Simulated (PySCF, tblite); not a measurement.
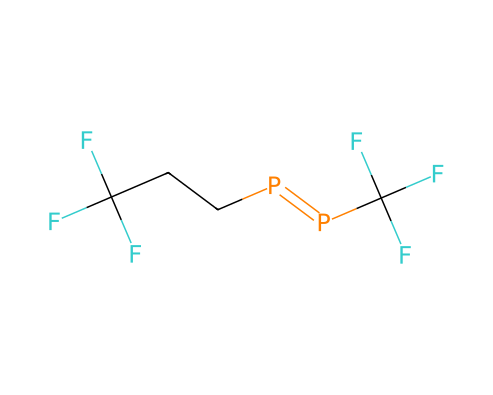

Question: Transcribe the drawing into SMILES.

Answer: FC(F)(F)CC/P=P/C(F)(F)F

Question: Give the formula, hydrogens included.

Answer: C4H4F6P2.

Question: An optimisation with GFN2-xTB gave a structure of which point group?

Answer: C1. Other conformers may differ.

The parts below concern this one geometry. Atoms keep their numbers from picture to picture. The geometry was computed by an optimisation with GFN2-xTB. A GFN2-xTB frequency run at this geometry shows a minimum.

Geometry

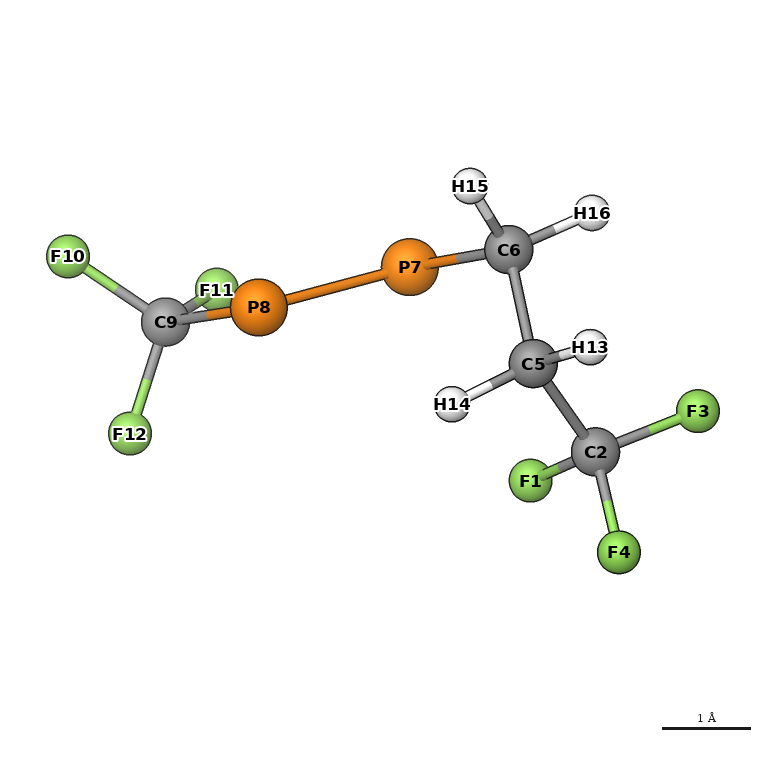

The atoms are numbered. A GFN2-xTB frequency run at this geometry shows a minimum.

Give the bond lengths.

```csv
bond,length (Å),order
F1–C2,1.347,single
C2–F3,1.339,single
C2–F4,1.337,single
C2–C5,1.515,single
C5–C6,1.527,single
C5–H13,1.093,single
C5–H14,1.092,single
C6–P7,1.882,single
C6–H15,1.091,single
C6–H16,1.093,single
P7–P8,2.028,double
P8–C9,1.883,single
C9–F10,1.342,single
C9–F11,1.342,single
C9–F12,1.341,single
```

Charges

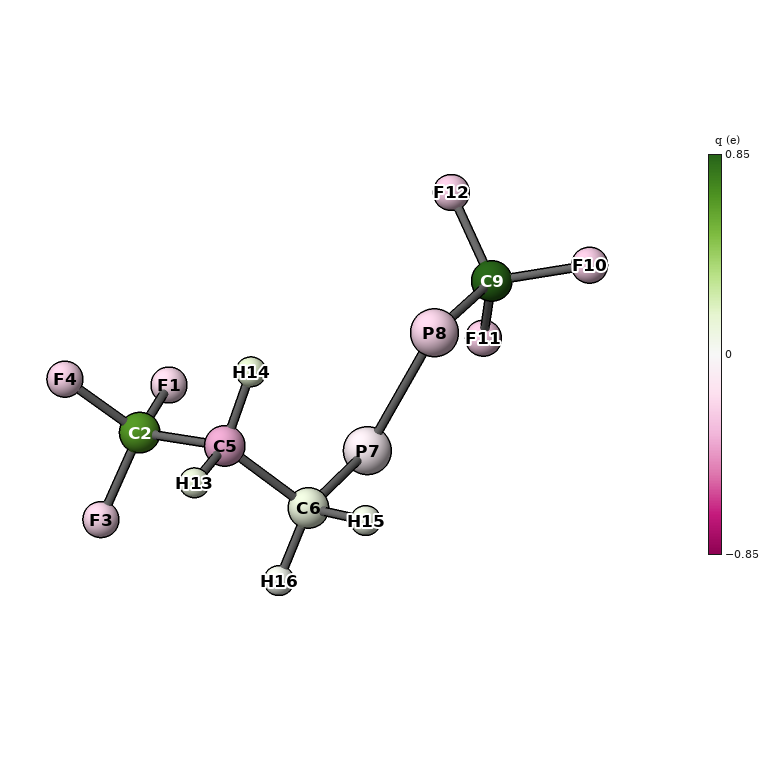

Atoms are coloured by their ESP-fitted charges. A GFN2-xTB frequency run at this geometry shows a minimum. Level of theory: PBE0/pcSseg-1, gas phase (PySCF 2.14.0).

Question: Which atom carries the highest charge (most positive or least negative)?

Answer: C9 (0.84 e).

Question: And the lowest?

Answer: C5 (−0.37 e).

Give the ESP-fitted charges atom by atom.

```tsv
atom	value (e)
F1	−0.18
C2	0.65
F3	−0.20
F4	−0.22
C5	−0.37
C6	0.11
P7	−0.07
P8	−0.21
C9	0.84
F10	−0.25
F11	−0.26
F12	−0.24
H13	0.13
H14	0.15
H15	0.08
H16	0.05
```

Electronic properties

A GFN2-xTB frequency run at this geometry shows a minimum. Properties computed with PBE0/pcSseg-1, gas phase (PySCF 2.14.0).

Question: What is the LUMO energy (Kohn–Sham orbital)?

Answer: −3.30 eV.

Question: Give the HOMO energy (Kohn–Sham orbital) at this level.

Answer: −7.86 eV.

Question: Give the dipole moment at this level.

Answer: 3.80 D.

NMR shielding

The questions are on isotropic NMR shieldings of the P atoms. A GFN2-xTB frequency run at this geometry shows a minimum. Level of theory: GIAO PBE0/pcSseg-1 NMR shielding, non-relativistic, gas phase (PySCF 2.14.0).

List the isotropic NMR shieldings of the P atoms.

| atom | σ (ppm) |
| --- | --- |
| P7 | −402.2 |
| P8 | −243.0 |

The geometry is semi-empirical. Around P such bond lengths and angles can be off by a tenth of an ångström or more and by several degrees, and values that hang on the shape move with them.

Wall-clock with 16 atoms in the input: PBE0/pcSseg-1 NMR shielding in PySCF, 50 s, on one thread of Arm Neoverse V2. The hosts were shared with other jobs, which can slow a run.
